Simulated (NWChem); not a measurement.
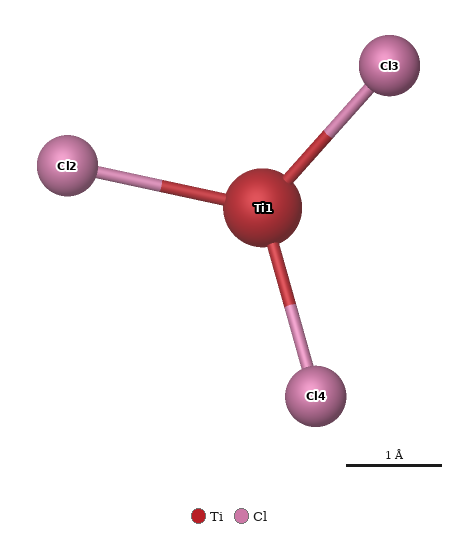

**Figure 1.** The structure as given in the input (ball-and-stick view, seen on its broad side; atoms are numbered from 1 in the order of the input). Sticks mark near contacts.

TiCl3: energy and gradient calculation (part 1 of 3)

System: TiCl3, multiplicity 2.
Method: HF/3-21G, UHF (NWChem 7.3.0).

The geometry comes from this level: GFN2-xTB.

### The input
```
start cl3ti
memory total 2200 mb
geometry noautosym nocenter noautoz
   Ti    -0.003080     0.000910     0.348770
   Cl     2.065000    -0.024680    -0.097500
   Cl    -1.010240     1.798530    -0.129480
   Cl    -1.051680    -1.774760    -0.121790
end
basis spherical bse
   * library 3-21G
end
scf
   doublet
   uhf
   thresh 1e-08
   maxiter 80
   print medium
end
task scf gradient
```

Run on 1 thread of AMD EPYC (Zen 5), 16 GiB of memory available, shared host.

Run as:
```bash
nwchem cl3ti.nw > cl3ti.out
```

### Output
```
Northwest Computational Chemistry Package (NWChem) 7.3.0
             --------------------------------------------------------

           Job information
           ---------------

    nwchem branch   = 7.3.0
    use scalapack   = T
    input           = cl3ti.nw
    prefix          = cl3ti.
    data base       = ./cl3ti.db
    status          = startup
    nproc           =        1

           Memory information
           ------------------

    heap     =     72089596 doubles =      550.0 Mbytes
    stack    =     72089601 doubles =      550.0 Mbytes
    global   =    144179200 doubles =     1100.0 Mbytes (distinct from heap & stack)
    total    =    288358397 doubles =     2200.0 Mbytes
    verify   = yes
    hardfail = no

           Directory information
           ---------------------

  0 permanent = .
  0 scratch   = .

                                NWChem Input Module
                                -------------------

 Scaling coordinates for geometry "geometry" by  1.889725989
 (inverse scale =  0.529177249)

                             Geometry "geometry" -> ""
                             -------------------------

 Output coordinates in angstroms (scale by  1.889725989 to convert to a.u.)

  No.       Tag          Charge          X              Y              Z
 ---- ---------------- ---------- -------------- -------------- --------------
    1 Ti                  22.0000    -0.00308000     0.00091000     0.34877000
    2 Cl                  17.0000     2.06500000    -0.02468000    -0.09750000
    3 Cl                  17.0000    -1.01024000     1.79853000    -0.12948000
    4 Cl                  17.0000    -1.05168000    -1.77476000    -0.12179000

      Atomic Mass
      -----------

      Ti                45.948000
      Cl                34.968850

 Effective nuclear repulsion energy (a.u.)     409.0234594574

            Nuclear Dipole moment (a.u.)
            ----------------------------
        X                 Y               Z
 ---------------- ---------------- ----------------
    -0.0291017802     0.0085982532     3.2953986652

            XYZ format geometry
            -------------------
     4
 geometry
 Ti                   -0.00308000     0.00091000     0.34877000
 Cl                    2.06500000    -0.02468000    -0.09750000
 Cl                   -1.01024000     1.79853000    -0.12948000
 Cl                   -1.05168000    -1.77476000    -0.12179000

 ==============================================================================
                                internuclear distances
 ------------------------------------------------------------------------------
       center one      |      center two      | atomic units |  angstroms
 ------------------------------------------------------------------------------
    2 Cl               |   1 Ti               |     3.99835  |     2.11584
    3 Cl               |   1 Ti               |     3.99735  |     2.11531
    4 Cl               |   1 Ti               |     3.99711  |     2.11518
 ------------------------------------------------------------------------------
                         number of included internuclear distances:          3
 ==============================================================================

 ==============================================================================
                                 internuclear angles
 ------------------------------------------------------------------------------
        center 1       |       center 2       |       center 3       |  degrees
 ------------------------------------------------------------------------------
    2 Cl               |   1 Ti               |   3 Cl               |   115.34
    2 Cl               |   1 Ti               |   4 Cl               |   115.31
    3 Cl               |   1 Ti               |   4 Cl               |   115.28
 ------------------------------------------------------------------------------
                            number of included internuclear angles:          3
 ==============================================================================

 Summary of "ao basis" -> "" (spherical)
 ------------------------------------------------------------------------------
       Tag                 Description            Shells   Functions and Types
 ---------------- ------------------------------  ------  ---------------------
 *                           3-21G                    on all atoms

                      Basis "ao basis" -> "ao basis" (spherical)
                      -----
  [basis functions not shown]

 Summary of "ao basis" -> "ao basis" (spherical)
 ------------------------------------------------------------------------------
       Tag                 Description            Shells   Functions and Types
 ---------------- ------------------------------  ------  ---------------------
 Ti                          3-21G                  11       27   5s4p2d
 Cl                          3-21G                   7       13   4s3p

                                 NWChem SCF Module
                                 -----------------

  ao basis        = "ao basis"
  functions       =    66
  atoms           =     4
  alpha electrons =    37
  beta  electrons =    36
  charge          =   0.00
  wavefunction    = UHF
  input vectors   = atomic
  output vectors  = ./cl3ti.movecs
  use symmetry    = F
  symmetry adapt  = F

 Summary of "ao basis" -> "ao basis" (spherical)
 ------------------------------------------------------------------------------
       Tag                 Description            Shells   Functions and Types
 ---------------- ------------------------------  ------  ---------------------
 Ti                          3-21G                  11       27   5s4p2d
 Cl                          3-21G                   7       13   4s3p

 Forming initial guess at       0.0s

      Superposition of Atomic Density Guess
      -------------------------------------

 Sum of atomic energies:       -2216.06207680

      Non-variational initial energy
      ------------------------------

 Total energy =   -2216.352798
 1-e energy   =   -3871.569272
 2-e energy   =    1246.193015
 HOMO         =      -0.051988
 LUMO         =       0.060994

 Starting SCF solution at       0.1s

 ----------------------------------------------
         Quadratically convergent UHF

 Convergence threshold     :          1.000E-08
 Maximum no. of iterations :           80
 Integral*density screening:          1.000E-10
 ----------------------------------------------

              iter       energy          gnorm     gmax       time
             ----- ------------------- --------- --------- --------
                 1    -2215.8333670515  1.14D+00  4.39D-01      0.3
  Setting level-shift to   2.24 to force positive preconditioner
                 2    -2216.2412979853  4.32D-01  2.27D-01      0.7
                 3    -2216.3160191505  4.03D-01  1.24D-01      0.9
                 4    -2216.3538082709  1.95D-01  7.54D-02      1.2
                 5    -2216.3647346174  1.27D-02  4.28D-03      1.8
                 6    -2216.3647979937  1.63D-04  4.74D-05      2.4
  ga_iter_lsolve: convergence stagnant ... aborting solve
                 7    -2216.3647980103  1.02D-06  5.32D-07      4.0
                 8    -2216.3647980103  1.17D-09  5.18D-10      6.1

       Final UHF  results
       ------------------

         Total SCF energy =  -2216.364798010313
      One electron energy =  -3869.300485138885
      Two electron energy =   1243.912227671138
 Nuclear repulsion energy =    409.023459457434

                       Sz =      0.5000
                 Sz(Sz+1) =      0.7500
                      S^2 =      0.7569

        Time for solution =      5.9s

          Final alpha eigenvalues
          -----------------------

              1
    1 -182.2967
    2 -104.1229
    3 -104.1228
    4 -104.1227
    5  -21.5899
    6  -17.9362
    7  -17.9349
    8  -17.9349
    9  -10.5192
   10  -10.5189
   11  -10.5188
   12   -7.9812
   13   -7.9812
   14   -7.9810
   15   -7.9786
   16   -7.9786
   17   -7.9785
   18   -7.9785
   19   -7.9783
   20   -7.9783
   21   -3.1118
   22   -2.0481
   23   -2.0275
   24   -2.0275
   25   -1.1212
   26   -1.1052
   27   -1.1051
   28   -0.6144
   29   -0.5437
   30   -0.5436
   31   -0.5209
   32   -0.5169
   33   -0.5168
   34   -0.4997
   35   -0.4996
   36   -0.4828
   37   -0.4706
   38    0.0138
   39    0.0271
   40    0.0271
   41    0.0486
   42    0.0486
   43    0.0721
   44    0.0788
   45    0.0789
   46    0.1158
   47    0.2496

          Final beta eigenvalues
          ----------------------

              1
    1 -182.2963
    2 -104.1235
    3 -104.1234
    4 -104.1234
    5  -21.5730
    6  -17.9250
    7  -17.9250
    8  -17.9078
    9  -10.5198
   10  -10.5195
   11  -10.5195
   12   -7.9828
   13   -7.9827
   14   -7.9825
   15   -7.9795
   16   -7.9794
   17   -7.9794
   18   -7.9793
   19   -7.9792
   20   -7.9792
   21   -3.0450
   22   -1.9747
   23   -1.9747
   24   -1.9101
   25   -1.1236
   26   -1.1089
   27   -1.1088
   28   -0.5506
   29   -0.5414
   30   -0.5414
   31   -0.5196
   32   -0.5195
   33   -0.5111
   34   -0.5016
   35   -0.5015
   36   -0.4753
   37   -0.0030
   38    0.0544
   39    0.0544
   40    0.0690
   41    0.0697
   42    0.0697
   43    0.0837
   44    0.0837
   45    0.1023
   46    0.1427
   47    0.2802

                    UHF Final Alpha Molecular Orbital Analysis
                    ------------------------------------------

 Vector   25  Occ=1.000000D+00  E=-1.121241D+00
              MO Center= -9.2D-03, -1.4D-03, -6.6D-02, r^2= 4.4D+00
   Bfn.  Coefficient  Atom+Function         Bfn.  Coefficient  Atom+Function
  ----- ------------  ---------------      ----- ------------  ---------------
    46      0.323478  3 Cl s                 59      0.323871  4 Cl s
    33      0.321097  2 Cl s                 50      0.306972  3 Cl s
    63      0.307349  4 Cl s                 37      0.304719  2 Cl s
    42     -0.265255  3 Cl s                 55     -0.265576  4 Cl s
    29     -0.263315  2 Cl s

 Vector   26  Occ=1.000000D+00  E=-1.105212D+00
              MO Center= -9.4D-01, -1.4D-01, -8.1D-02, r^2= 3.6D+00
   Bfn.  Coefficient  Atom+Function         Bfn.  Coefficient  Atom+Function
  ----- ------------  ---------------      ----- ------------  ---------------
    59     -0.421156  4 Cl s                 63     -0.400397  4 Cl s
    46      0.383532  3 Cl s                 50      0.364620  3 Cl s
    55      0.343934  4 Cl s                 42     -0.313209  3 Cl s
     8     -0.164532  1 Ti py

 Vector   27  Occ=1.000000D+00  E=-1.105131D+00
              MO Center=  9.5D-01,  1.4D-01, -6.5D-02, r^2= 3.6D+00
   Bfn.  Coefficient  Atom+Function         Bfn.  Coefficient  Atom+Function
  ----- ------------  ---------------      ----- ------------  ---------------
    33      0.465744  2 Cl s                 37      0.442810  2 Cl s
    29     -0.380358  2 Cl s                 46     -0.264134  3 Cl s
    50     -0.251161  3 Cl s                 42      0.215708  3 Cl s
    59     -0.198090  4 Cl s                 63     -0.188352  4 Cl s
     7     -0.164431  1 Ti px                55      0.161770  4 Cl s

 Vector   28  Occ=1.000000D+00  E=-6.143559D-01
              MO Center= -2.0D-03,  2.6D-04,  1.3D-01, r^2= 2.6D+00
   Bfn.  Coefficient  Atom+Function         Bfn.  Coefficient  Atom+Function
  ----- ------------  ---------------      ----- ------------  ---------------
    25      0.475257  1 Ti d  0              20      0.470176  1 Ti d  0
    34      0.155537  2 Cl px

 Vector   29  Occ=1.000000D+00  E=-5.436679D-01
              MO Center= -3.0D-01, -9.3D-02, -7.4D-02, r^2= 4.9D+00
   Bfn.  Coefficient  Atom+Function         Bfn.  Coefficient  Atom+Function
  ----- ------------  ---------------      ----- ------------  ---------------
    61      0.327953  4 Cl py                48      0.315520  3 Cl py
    65      0.270477  4 Cl py                52      0.259981  3 Cl py
    35      0.250167  2 Cl py                23      0.232164  1 Ti d -2
    39      0.205069  2 Cl py                18      0.166404  1 Ti d -2
    57     -0.152386  4 Cl py
```

Timing: the NWChem run behind this (4 atoms in its input) needed 7.2 s of wall time on one thread of AMD EPYC 9R45 (Zen 5). The machine was shared with other jobs, which can slow a run.
